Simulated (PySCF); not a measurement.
**C3H6O2Si: density, localisation and related maps**

Input file:

```
{"job": {"kind": "nmr", "xc": "PBE0", "basis": "pcSseg-1", "pop": false}, "charge": 0, "multiplicity": 1}
O     -0.705000    -1.071413    -0.335534
C     -1.512140    -0.152319    -0.009709
C     -1.136758     1.088480     0.500026
C      0.214502     1.292198     0.770009
O      1.135989     0.468728     0.496077
Si     1.176283    -1.065176    -0.630981
H     -2.582328    -0.393713    -0.133511
H     -1.881688     1.838185     0.760665
H      0.539401     2.218009     1.276134
H      1.572478    -2.081815     0.377421
H      0.768302    -1.757906    -1.906322
H      2.410959    -0.383257    -1.164275
```

Launched as:

```sh
OMP_NUM_THREADS=1 python ens_run.py task.json out
```

Geometry: PBE0-D3(BJ)/def2-SVP.

All numbers below come from PBE0/pcSseg-1, SCF density, gas phase, non-relativistic (PySCF 2.14.0).

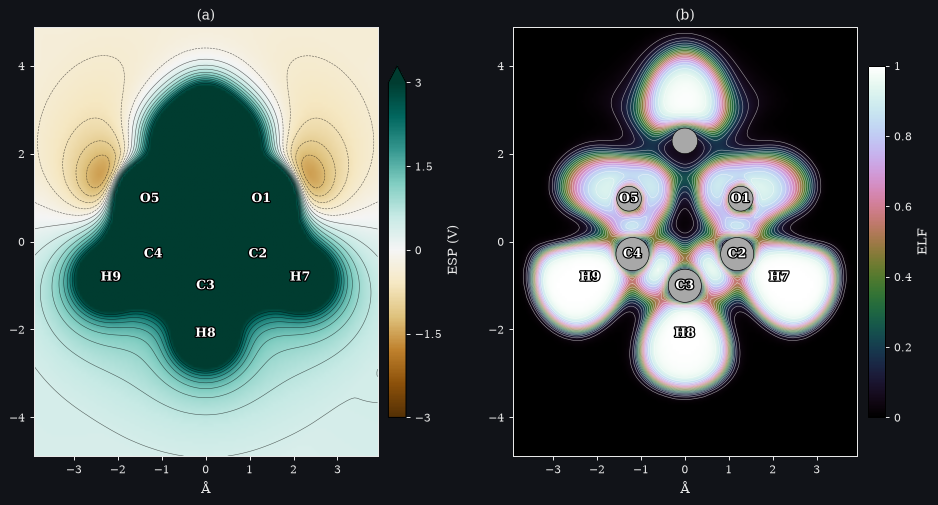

Figure 1. (a) electrostatic potential; (b) electron localisation function on the plane of atoms C2, C3 and C4. Grey discs cover the atomic cores in the ELF map.

Interpret the plot.

Answer.
- The section cuts through O, C and H sites.
- C–O (1.27 Å): the ELF peaks at about 0.90 between the atoms, as expected for a polar covalent bond.
- C–C (1.39 Å): the ELF peaks at about 0.95 between the atoms; localised, covalent bonding.
- C–H (1.09 Å): the ELF climbs to about 1 towards the hydrogen, as it does in any bond to H; an ordinary covalent bond to hydrogen.
- The ELF also peaks beside O5 and O1, away from the bonds: lone-pair regions.
- In this plane, outside the dense part of the molecule, the potential is most negative (−1.5 V) near O1 and O5.

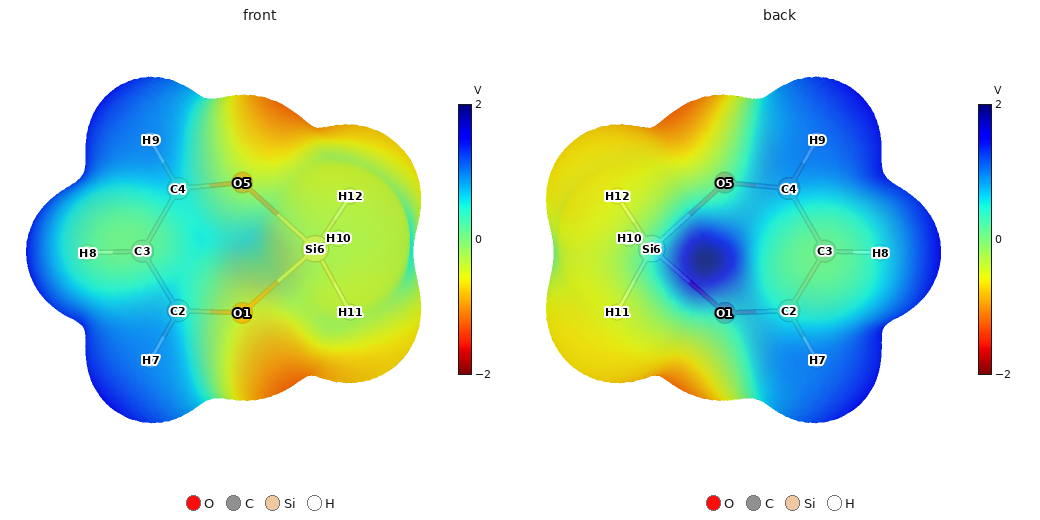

Figure 2. The molecular electrostatic potential painted on the density surface at 0.002 e/bohr³, seen from the front and from behind; red is negative and blue positive.

Where is the surface potential most negative and most positive?

Answer. The most negative region (about −1.2 V, or −28 kcal/mol for a unit charge) lies over O1 and O5, the most positive (about +1.7 V, or +39 kcal/mol for a unit charge) over Si6.

The PBE0/pcSseg-1 NMR shielding run behind this (12 atoms in its input) took 8.2 s on one thread of AMD EPYC 9R45, with a peak memory of 0.72 GiB. The host was shared with other jobs.
